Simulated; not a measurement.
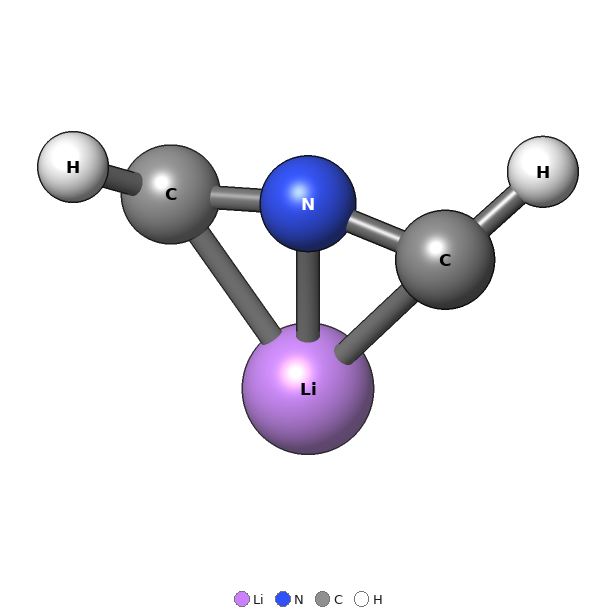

Ball-and-stick drawing of a structure. Every bond is drawn as one stick, whatever its order.

Computed geometry: PBE0-D4/def2-TZVP optimisation. No frequency run is at hand to confirm it as a minimum.

Description:

The molecule is C₂H₂LiN. This geometry has C2 symmetry.

More results for the same structure follow; atom numbers are the same in all pictures, views and colours differ.

## Geometry

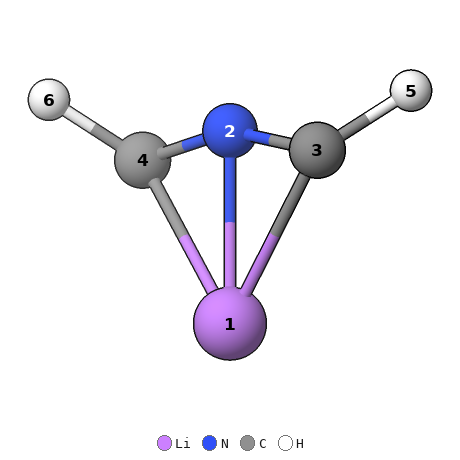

Atoms carry their numbers in the input. No frequency run is at hand to confirm it as a minimum.

What is the dihedral angle C3–Li1–C4–N2?

Answer. 0° in size, that is syn (eclipsed).

## Dipole moment

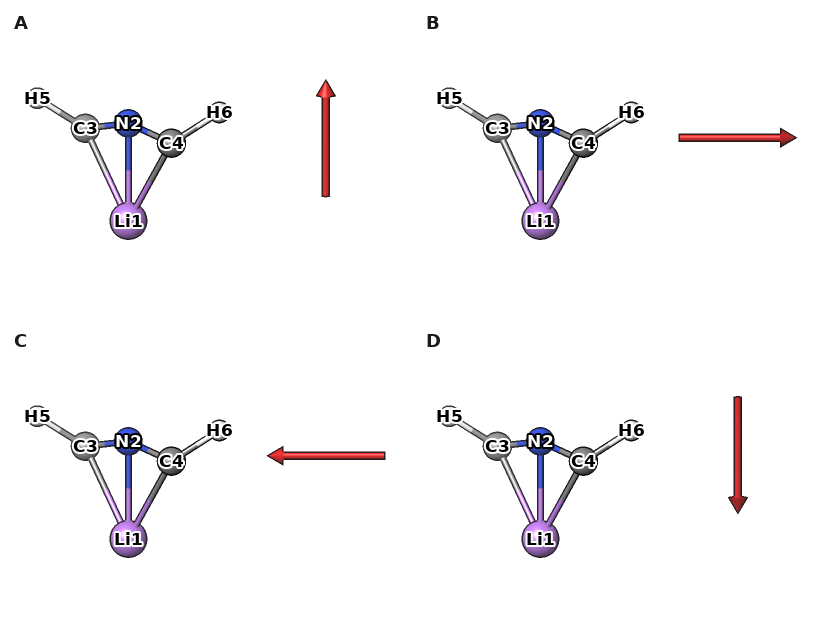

The same molecule four times, each with an arrow. No frequency run is at hand to confirm it as a minimum. Properties computed with RKS PBE0-D4/def2-TZVP.

Which arrow points along the dipole moment, from the negative to the positive end?

Answer. D. The dipole moment is 3.22 D; it points from the side of H5, H6 to the side of Li1 (the outermost atoms at the two ends).

## Charges

The questions are on Mulliken charges. No frequency run is at hand to confirm it as a minimum. Level of theory: RKS PBE0-D4/def2-TZVP.

List the Mulliken charges.

```csv
atom,value (e)
Li1,0.73
N2,0.10
C3,−0.54
C4,−0.55
H5,0.13
H6,0.13
```

## Electronic properties

No frequency run is at hand to confirm it as a minimum. Level of theory: RKS PBE0-D4/def2-TZVPP.

What does the calculation give?

- HOMO energy (Kohn–Sham orbital): −5.53 eV
- LUMO energy (Kohn–Sham orbital): −1.25 eV
- HOMO–LUMO gap: 4.28 eV

Mulliken values depend strongly on the basis set and can even reverse the polarity of a bond.

Wall times with 6 atoms in the input: PBE0-D4/def2-TZVPP, 1.4 s; PBE0-D4/def2-TZVP, 12 s. They ran on 2 threads of Arm Neoverse V2. Launch command: `dft run in.yaml --threads 2 --pin off --events-out ev --progress --plain --max-ram 4352MiB`. This isn't a like-for-like benchmark. The hosts were shared with other jobs. The program was a development build.
